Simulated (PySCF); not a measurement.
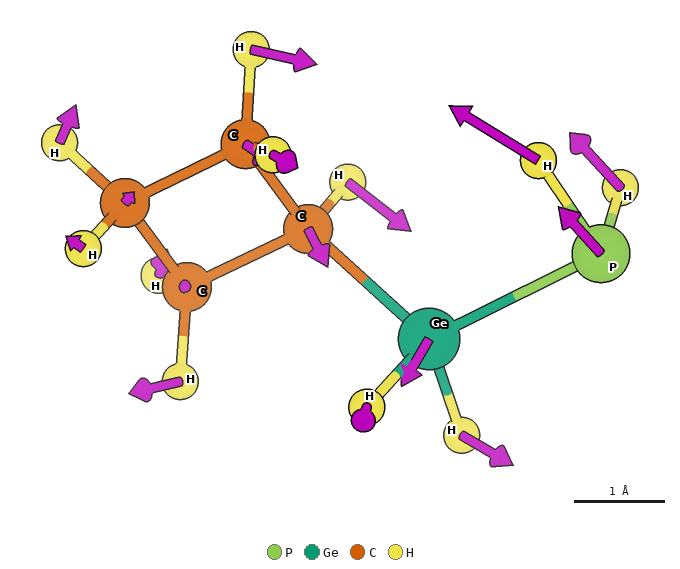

This is a relaxation of C₄H₁₁GeP. The starting structure is drawn; purple arrows show the displacements, magnified 10 times. The two geometries are superimposed by the best rigid fit.

The picture is a ball-and-stick view, seen at a tilt.

The start comes from GFN2-xTB.

Theory: PySCF 2.14.0, density-fitted response routines, PBE0-D3(BJ)/def2-SVP geometry optimisation, gas phase. 

Question: Which element moves most?

Answer: Hydrogen: up to 0.12 Å, against 0.08 Å for phosphorus.

Question: What did the optimiser do to the structure, and how much energy did it gain?

Answer: An H atom moves most after the best rigid fit: 0.12 Å. Largest moves by element: H 0.12 Å, P 0.08 Å, Ge 0.06 Å, C 0.05 Å. Among the contacts that change: H–P 1.388 → 1.429 Å, C–Ge 1.998 → 1.958 Å, Ge–H 1.515 → 1.546 Å, Ge–P 2.302 → 2.329 Å. Among the angles between lasting bonds that change: H–Ge–H 103.8° → 108.5°, P–Ge–C 117.2° → 113.3°. The energy falls by 0.123 eV in 4 geometry steps. The largest force component goes from 1.1 to 0.017 eV/Å.

Time and hardware: the PBE0-D3(BJ)/def2-SVP geometry optimisation behind this (17 atoms in its input) took 68 s of wall time on one thread (processor not recorded).
